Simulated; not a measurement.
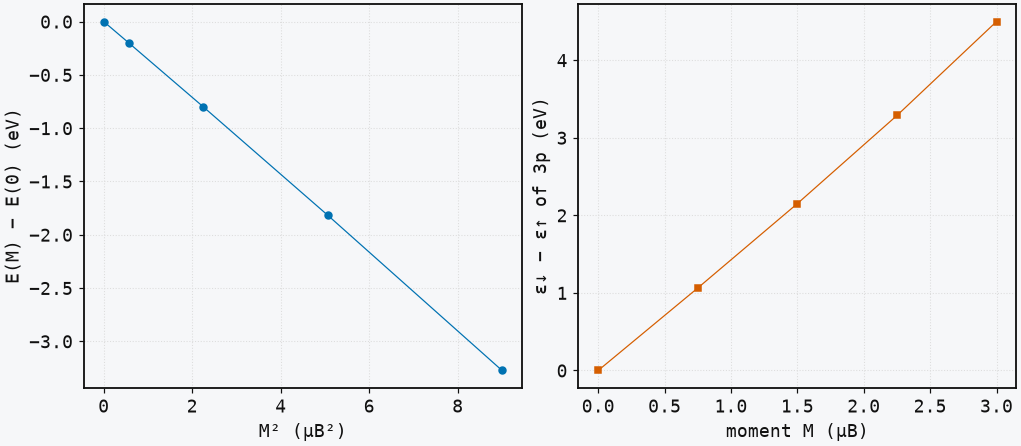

For Ar³⁺ in [Ne] 3s2 3p3, the spin moment of the 3p shell is fixed at a series of values. Computed with the in-house radial solver: scalar-relativistic Kohn-Sham, PBEsol, spin-polarised, spherical densities, point nucleus. The plot shows the energy and the exchange splitting.

> Describe both curves.

The energy falls with the moment, to −3.27 eV at M = 3 μB, the largest moment run, in line with Hund's first rule (at fractional spins the functional's fractional-spin error adds to the fall). A fit E = −I M²/4 gives an exchange integral I of about 1.4 eV, and the exchange splitting grows nearly in proportion to M, to 4.50 eV (1.5 eV per μB).

Run times: 5 timed runs behind this took 0.15 to 0.16 s of wall time each (median 0.15 s), on one thread (processor not recorded).
